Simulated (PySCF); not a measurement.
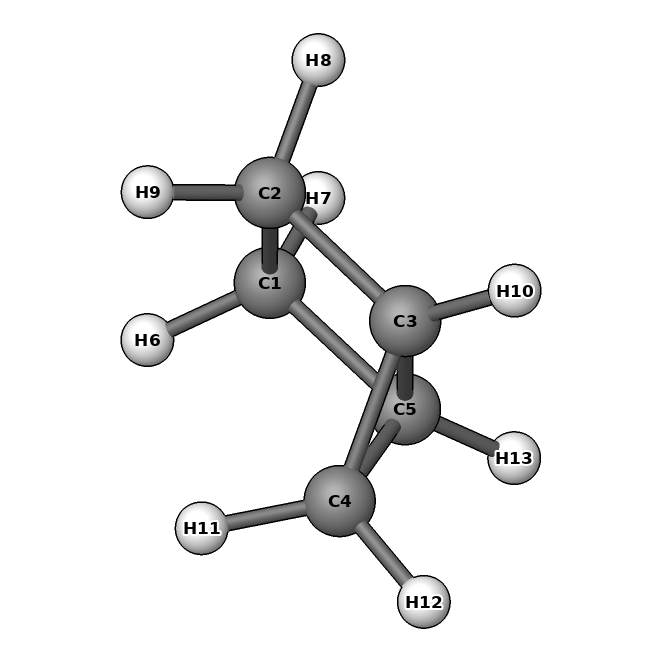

The questions are on isotropic NMR shieldings of the C atoms. The geometry was computed by an optimisation with PBE0-D3(BJ)/def2-SVP. No frequency run is at hand to confirm it as a minimum. Properties computed with GIAO ωB97X-D/pcSseg-2 NMR shielding, non-relativistic, gas phase (PySCF 2.14.0).

List the isotropic NMR shieldings of the C atoms.

```json
{"atom": "C1", "σ (ppm)": "159.6"}
{"atom": "C2", "σ (ppm)": "159.6"}
{"atom": "C3", "σ (ppm)": "169.8"}
{"atom": "C4", "σ (ppm)": "166.2"}
{"atom": "C5", "σ (ppm)": "169.8"}
```

Timing: the wB97X-D/pcSseg-2 NMR shielding run behind this (13 atoms in its input) took 30 s of wall time on one thread (processor not recorded).
